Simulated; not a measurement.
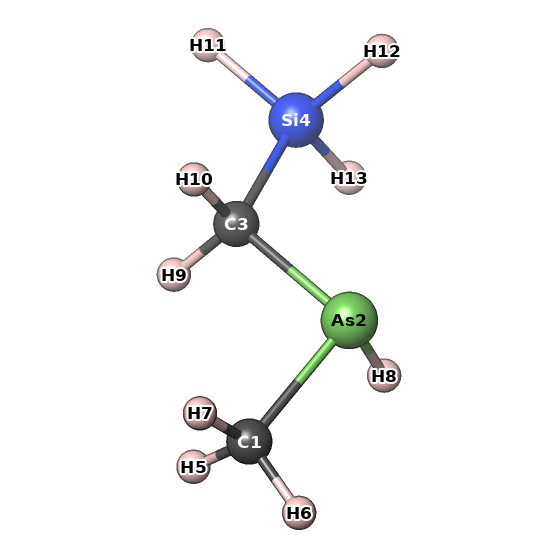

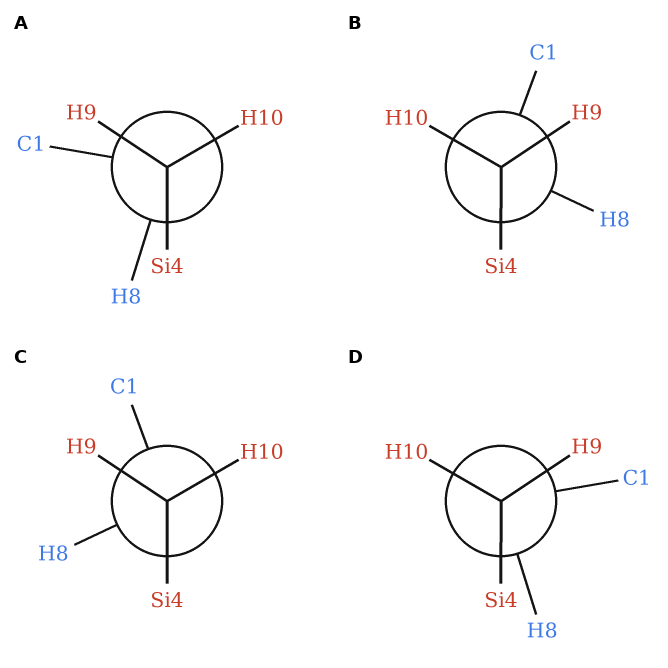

Distant atoms are faded towards the background colour. Bonds that would overlap in a projection are set slightly apart. The computed structure is the end point of a PBE-D4/def2-SVP optimisation. No frequency run is at hand to confirm it as a minimum.

Which Newman projection shows the view along C3–As2, with C3 in front?

Answer. B. The torsion angle Si4–C3–As2–C1 is −160°, antiperiplanar (anti).

A run of the calculation behind this (13 atoms in its input) took 22 s (wall time) on 4 threads of virtual AMD Turin. The host was shared, and the program was a development build.
